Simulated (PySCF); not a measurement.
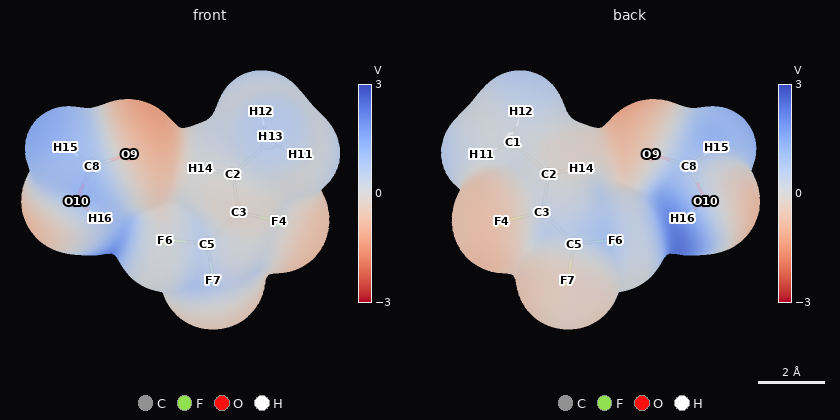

C5H6F3O2 (doublet). The electrostatic potential painted on the density surface at 0.002 e/bohr³, seen from the front and from behind; the colour scale runs from red (negative) to blue (positive).

Geometry: GFN2-xTB; at this geometry the atoms fall into two loosely joined parts.

Method: PySCF, UKS B3LYP, pcH-1 on C F H O, non-relativistic, mean-field spin-orbit, GIAO.

```yaml
atoms:
  - { symbol: C, position_ang: [-0.1446, 2.5844, 0.4791] }
  - { symbol: C, position_ang: [0.2471, 1.1874, 0.1991] }
  - { symbol: C, position_ang: [1.4959, 0.8338, -0.2530] }
  - { symbol: F, position_ang: [2.4265, 1.7968, -0.4570] }
  - { symbol: C, position_ang: [1.9300, -0.4454, -0.5245] }
  - { symbol: F, position_ang: [1.1446, -1.5231, -0.3913] }
  - { symbol: F, position_ang: [3.1297, -0.7855, -0.9782] }
  - { symbol: C, position_ang: [-2.1546, -2.4273, 0.1224] }
  - { symbol: O, position_ang: [-1.9122, -1.2674, 0.2841] }
  - { symbol: O, position_ang: [-1.3170, -3.3343, -0.3295] }
  - { symbol: H, position_ang: [0.6927, 3.2665, 0.3630] }
  - { symbol: H, position_ang: [-0.9485, 2.8873, -0.1930] }
  - { symbol: H, position_ang: [-0.5395, 2.6592, 1.4933] }
  - { symbol: H, position_ang: [-0.4833, 0.4088, 0.3481] }
  - { symbol: H, position_ang: [-3.1311, -2.8867, 0.3432] }
  - { symbol: H, position_ang: [-0.4434, -2.9454, -0.5172] }
```

### Describe the electrostatic potential map.

The most negative region (about −1.2 V) lies over O9, the most positive (about +2.2 V) over H16. O9 is a likely acceptor of a hydrogen bond.

The PySCF run behind this (16 atoms in its input) took 2 min (wall time) on one thread of Arm Neoverse V2, with a peak memory of 1.1 GiB. The host was shared with other jobs, which can slow a run.
